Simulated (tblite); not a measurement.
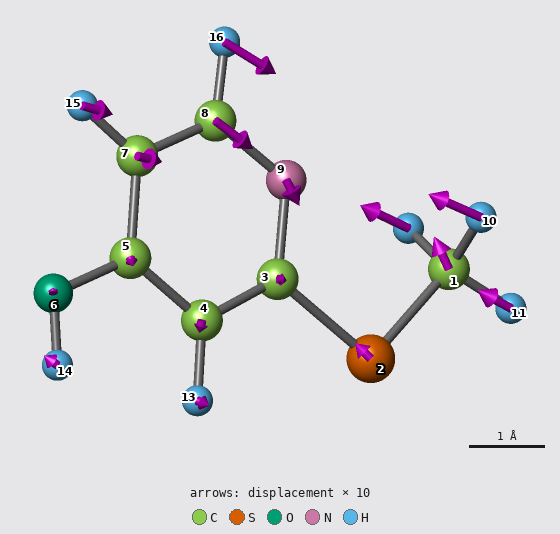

A relaxation of C6H7NOS. The starting structure is drawn; purple arrows show the displacements, magnified 10 times. The two geometries are superimposed by the best rigid fit.

The picture is a ball-and-stick view, seen at a tilt.

Theory: GFN2-xTB geometry optimisation, gas phase (tblite 0.8.0). 

What did the optimiser do to the structure, and how much energy did it gain?

The largest moves after the best rigid fit, 0.088 Å, are those of H atoms. Largest moves by element: H 0.088 Å, C 0.070 Å, N 0.040 Å, S 0.030 Å, O 0.008 Å. Among the contacts that change: C–S 1.795 → 1.756 Å, C–N 1.357 → 1.324 Å, C–H 1.104 → 1.085 Å, C–C 1.374 → 1.393 Å. Bond angles that change, for instance: H–C–H 107.4° → 111.1°, H–C–H 107.6° → 111.0°, S–C–H 111.5° → 108.8°. Over 31 geometry steps the energy falls by 2.77 kcal/mol.

Run time: the GFN2-xTB geometry optimisation behind this (16 atoms in its input) took 0.22 s of wall time on one thread of Arm Neoverse V1, with a peak memory of 0.18 GiB. The host was shared with other jobs.
